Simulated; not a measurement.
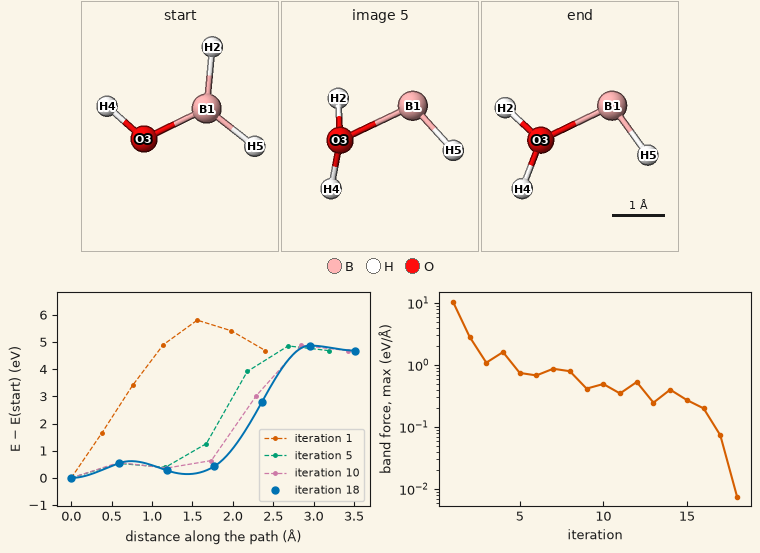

A search for the minimum-energy path of BH$_{3}$O by the nudged elastic band. Images are numbered from 0 (start) to 6 (end). The plot follows the band through its iterations. Style: ball-and-stick. Shown at a tilt.

Level of theory: RKS PBE-D4/def2-TZVP. Settings: 5 movable images; climbing image; force threshold 0.03 eV/Å; iteration limit 60; starting path through a guess of the saddle point.

Did the band converge, and can the barrier be trusted?

The run is converged, with reservations. The band converged in 18 iterations. The largest component of the band force went from 11 to 0.0076 eV/Å. The climbing image converged on the top of the path. Its vibrational analysis gives one imaginary mode (1037i cm⁻¹), as a transition state must have. The first iteration put the highest image at 5.80 eV. The energy climbs by 4.87 eV to image 5 and then falls by 0.19 eV, so the end point sits at +4.68 eV. The profile has 2 maxima (images 1, 5) with a dip at image 2 (+0.28 eV), so the process runs in steps.

The run took 64 s on 1 thread of Intel(R) Xeon(R) Platinum 8488C (Sapphire Rapids) (shared host), peak memory 0.12 GiB.
